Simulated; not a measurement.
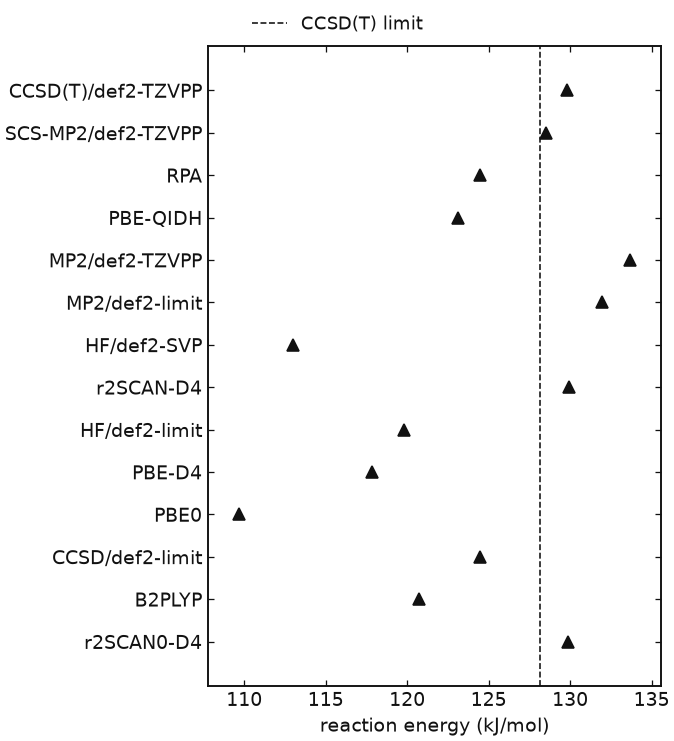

Electronic reaction energy of TiSiH₃O₄Cl₃ (O[Si](O)(O)[O][Ti]([Cl])([Cl])[Cl]) + H₂ ([H][H]) → SiH₄O₃ (O[SiH](O)O) + TiHOCl₃ ([OH][Ti]([Cl])([Cl])[Cl]) (SMILES in brackets) at several levels (functionals in def2-TZVPP unless a basis is named), isolated molecules at PBE0-D4 triple-zeta geometries, minima by their frequencies, no zero-point or thermal terms. The line is frozen-core CCSD(T) at the basis limit (MP2 extrapolated from triple and quadruple zeta, plus CCSD(T) less MP2 in a smaller set). RPA, PBE-QIDH and B2PLYP hold a correlation term that converges slowly with the basis, so part of the distance to the limit is basis error. No dispersion term is added to PBE-QIDH, PBE0 and B2PLYP. The distance of CCSD(T)/def2-TZVPP, SCS-MP2/def2-TZVPP, MP2/def2-TZVPP and HF/def2-SVP to the limit includes basis error.

> Which level comes closest to the line (CCSD(T) limit), and which misses most?

Closest SCS-MP2/def2-TZVPP (128.5 kJ/mol), against 128.1 kJ/mol; farthest PBE0 (109.7 kJ/mol).

> Give the values.

```tsv
level	kJ/mol	less CCSD(T) limit
CCSD(T)/def2-TZVPP	129.8	1.7
SCS-MP2/def2-TZVPP	128.5	0.4
RPA	124.5	−3.6
PBE-QIDH	123.1	−5.0
MP2/def2-TZVPP	133.7	5.5
MP2/def2-limit	132.0	3.8
HF/def2-SVP	113.0	−15.1
r2SCAN-D4	129.9	1.8
HF/def2-limit	119.8	−8.3
PBE-D4	117.9	−10.3
PBE0	109.7	−18.5
CCSD/def2-limit	124.5	−3.6
B2PLYP	120.7	−7.4
r2SCAN0-D4	129.9	1.7
CCSD(T) limit	128.1	0.0
```

Note: no scalar relativity up to krypton; outer-core shells are correlated without core-valence functions, which makes the correlated values less sure; one conformer of each flexible molecule.
